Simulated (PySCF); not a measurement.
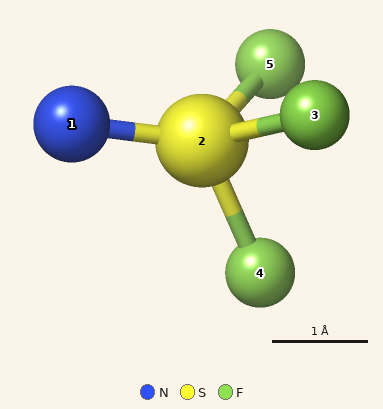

*The structure (ball-and-stick view, seen at a tilt; atoms are numbered from 1 in the order of the input).*

# Core-level calculation of NSF₃

NSF₃, computed with delta-SCF UKS r2SCAN, pcX-2 on the ionised atom, pcseg-1 elsewhere, spin-free X2C (PySCF 2.14.0).

Figures and captions count atoms from 1; the log counts them from 0 in places.

## Input
```
{"job": {"kind": "xps", "xc": "r2SCAN"}, "charge": 0, "multiplicity": 1}
N     -1.211964    -0.364503    -0.268996
S     -1.320138     0.388157    -1.470670
F     -0.108290     0.588327    -2.481154
F     -2.339692     0.027553    -2.637501
F     -1.706089     1.931281    -1.500478
```

The first line tells a small driver script what to run in PySCF; the rest is the geometry in Å.

Run on 1 CPU thread, shared host.

Launched with:
```bash
OMP_NUM_THREADS=1 python <driver script> task.json out
```

## What the program printed
```
ground state, core basis on atom 0 (N), 105 functions
  cycle   1  E = -753.14585890  |g| = 9.60e-01
  cycle   2  E = -751.93026794  |g| = 2.37e+00
  cycle   3  E = -753.21935108  |g| = 7.58e-01
  cycle   4  E = -753.33671792  |g| = 4.83e-02
  cycle   5  E = -753.33705305  |g| = 1.92e-02
  cycle   6  E = -753.33713846  |g| = 5.11e-03
  cycle   7  E = -753.33714219  |g| = 8.18e-04
  cycle   8  E = -753.33714345  |g| = 6.11e-04
  cycle   9  E = -753.33714343  |g| = 7.48e-05
  E(ground) = -753.33896486 Eh
hole in N 1s of atom 0
  cycle   1  E = -737.70479019  |g| = 1.85e+00
[... 45 cycles left out ...]
  cycle   1  E = -726.93565220  |g| = 2.59e+00
  cycle   2  E = -726.30552876  |g| = 2.44e+00
  cycle   3  E = -727.06867660  |g| = 1.27e+00
  cycle   4  E = -727.41932769  |g| = 9.48e-01
  cycle   5  E = -727.82435807  |g| = 2.70e-01
  cycle   6  E = -727.84427145  |g| = 1.56e-01
  cycle   7  E = -727.85261352  |g| = 1.84e-02
  cycle   8  E = -727.85275963  |g| = 6.09e-03
  cycle   9  E = -727.85278087  |g| = 9.74e-04
  cycle  10  E = -727.85278396  |g| = 4.85e-04
  E(ion) = -727.85464508 Eh   <S^2> = 0.7610   hole on atom = 1.000   binding energy = 694.559 eV
```

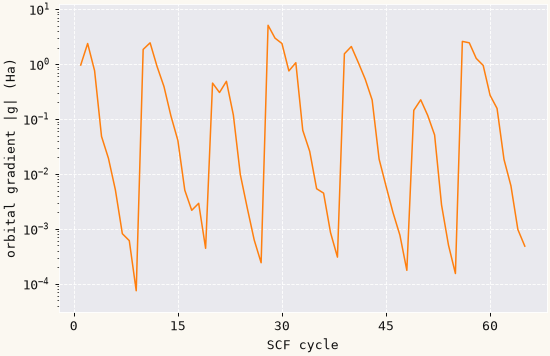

*Convergence of the self-consistent field: orbital gradient |g| against the SCF cycle.*

All cycles printed in the log are drawn one after another.

## Key numbers

| quantity | value |
| --- | --- |
| outcome | converged |
| wall time | 5.5 s |
| peak memory | 0.35 GiB |

Hardware: one thread of Intel Xeon 6975P-C. The machine was shared with other jobs.
